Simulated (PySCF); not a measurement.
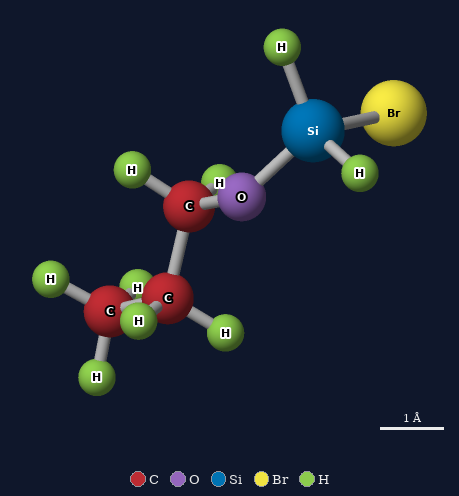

Fig. 1: The input geometry (ball-and-stick view, seen at a tilt).

# NMR shielding calculation, with input and output: C₃H₉BrOSi

The run: NMR shielding calculation of C₃H₉BrOSi. Method and program: GIAO M06-2X/cc-pVDZ NMR shielding, non-relativistic, gas phase (PySCF 2.14.0).

The run did not end well. The geometry comes from this level: GFN2-xTB.

Input file:
```
{"job": {"kind": "nmr", "xc": "M06-2X", "basis": "cc-pVDZ", "pop": false, "scf": {"max_cycle": 3, "conv": 0.001}}, "charge": 0, "multiplicity": 1}
C     -2.416330    -0.135113    -0.165180
C     -1.070196    -0.279850    -0.861257
C      0.080450    -0.199415     0.134475
O      1.298633    -0.350596    -0.542285
Si     2.777183     0.200243    -0.262271
Br     2.650998     2.350121     0.251298
H     -3.221150    -0.159458    -0.894902
H     -2.570810    -0.944499     0.545027
H     -2.467455     0.808713     0.372808
H     -0.943538     0.513773    -1.600343
H     -1.016073    -1.237004    -1.383736
H      0.057307     0.767006     0.653555
H     -0.004987    -0.995053     0.884692
H      3.410838     0.064693    -1.552763
H      3.430717    -0.395572     0.893315
```

The first line tells a small driver script what to run in PySCF; the rest is the geometry in Å.

Hardware: 1 CPU thread, shared host.

Launched with:
```bash
OMP_NUM_THREADS=1 python <driver script> task.json out
```

Log:
```
final grid: 118184 points
cycle   1  E = -3058.5139733624  dE = -2.187e-01  |g| = 5.836e-01  |ddm| = 6.385e+00
cycle   2  E = -3058.4985405743  dE =  1.543e-02  |g| = 6.903e-01  |ddm| = 1.949e+00
cycle   3  E = -3058.5878105578  dE = -8.927e-02  |g| = 6.572e-02  |ddm| = 9.269e-01
SCF not converged, last energy = -3058.5878105578
```

What the run reported:

- outcome: not converged
- total energy: −3058.587811 hartree
- HOMO: −9.20 eV
- LUMO: 1.40 eV
- dipole moment: 1.57 D
- wall time: 6.2 s
- peak memory: 0.76 GiB

What went wrong:

Some settings of this run were drawn to be unusual or wrong. The run did not converge. At least one of its steps failed, so the values that rest on that step are not results. Spin–orbit coupling is left out, which matters for the heavy atoms.

Hardware: one thread of Arm Neoverse V1. The machine was shared with other jobs.
